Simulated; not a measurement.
# Layer-resolved density of states of 1T-TiSe₂ monolayer

The density of states of 1T-TiSe₂ monolayer, projected onto the atoms of each layer (PBE-D3(BJ), 18 × 18 k-points in the plane). Symbols along the top name the layers, the dashed line is the Fermi level. The brightest or darkest 1 % of values share one colour.

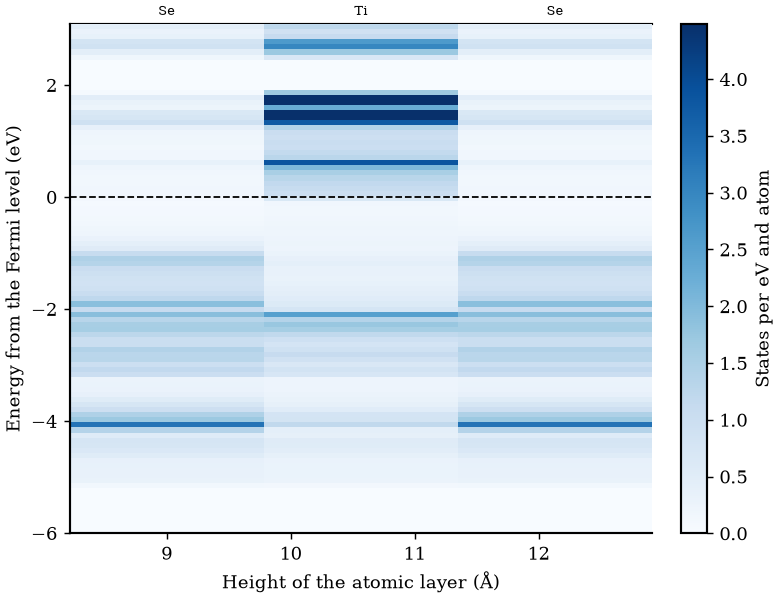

Within 1 eV of the Fermi level the Ti layer at 10.6 Å has the most states, 0.87 per eV and atom, and the Se layers at 9.0 and 12.1 Å the fewest, 0.20. Only some of the empty bands were computed, so the map stops below the last of them and may lack states near its top.

The run (SCF, bands and DOS, PBE-D3(BJ), TiSe2, 3 atoms, k-mesh 18×18×1, cutoff 420 eV) took 39 s on 2 threads of Intel Xeon at 2.50GHz (Skylake/Cascade Lake), shared host.
